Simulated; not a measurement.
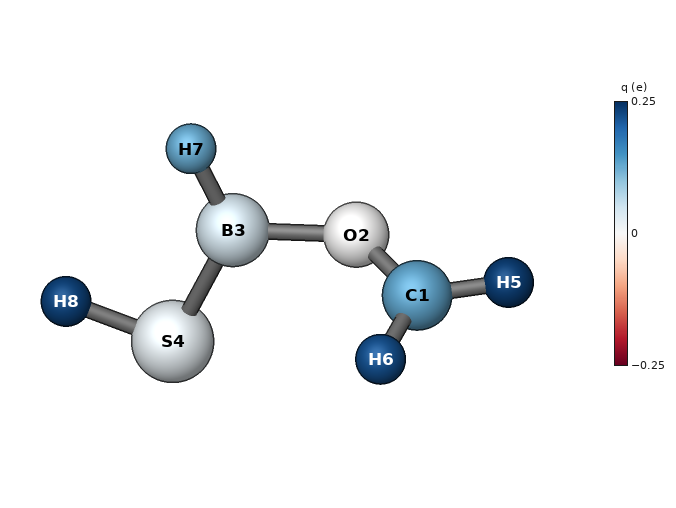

Atoms are coloured by their Mulliken charges. The species has charge +1 and is a spin singlet. Computed geometry: PBE0-D4/def2-TZVP optimisation. No frequency run is at hand to confirm it as a minimum. Method: RKS PBE0-D4/def2-TZVP.

Give the Mulliken charges atom by atom.

| atom | value (e) |
| --- | --- |
| C1 | 0.13 |
| O2 | 0.00 |
| B3 | 0.04 |
| S4 | 0.02 |
| H5 | 0.23 |
| H6 | 0.22 |
| H7 | 0.13 |
| H8 | 0.23 |

Mulliken values depend strongly on the basis set and can even reverse the polarity of a bond.

Cost: the PBE0-D4/def2-TZVP relaxation behind this (8 atoms in its input) took 98 s (wall time) on 2 threads of Arm Neoverse V1. The host was shared, so the time is rough. The program was a development build.
